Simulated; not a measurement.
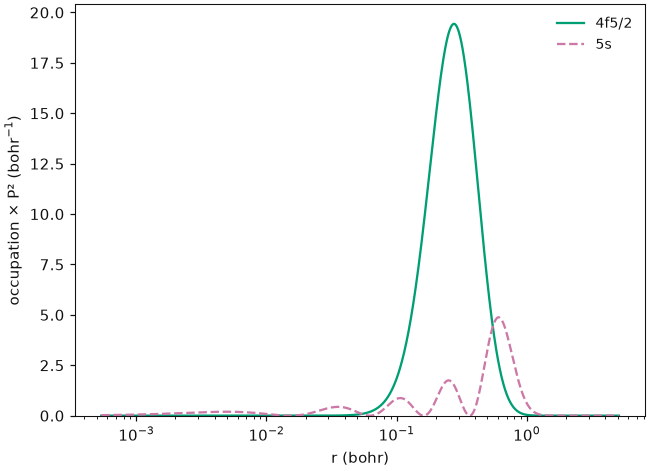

System: Np²²⁺ (Z = 93, 71 electrons), configuration [Xe] 4f14 5d2 7s1 (5d3/2: 2). Method: Dirac Kohn-Sham, BLYP, spin-unpolarised, spherical densities, point nucleus; computed with the in-house radial solver.

The plot shows the radial probability densities P² (large components) of 5s and 4f5/2, each times its occupation.

> Describe it and give its main numbers.

4f5/2: outer maximum at 0.276 bohr, ⟨r⟩ = 0.339 bohr, 0 nodes, eigenvalue −909.1 eV; 5s: outer maximum at 0.608 bohr, ⟨r⟩ = 0.626 bohr, 4 nodes, eigenvalue −802.2 eV.

Timing: the run behind this took 0.23 s on one thread (processor not recorded).
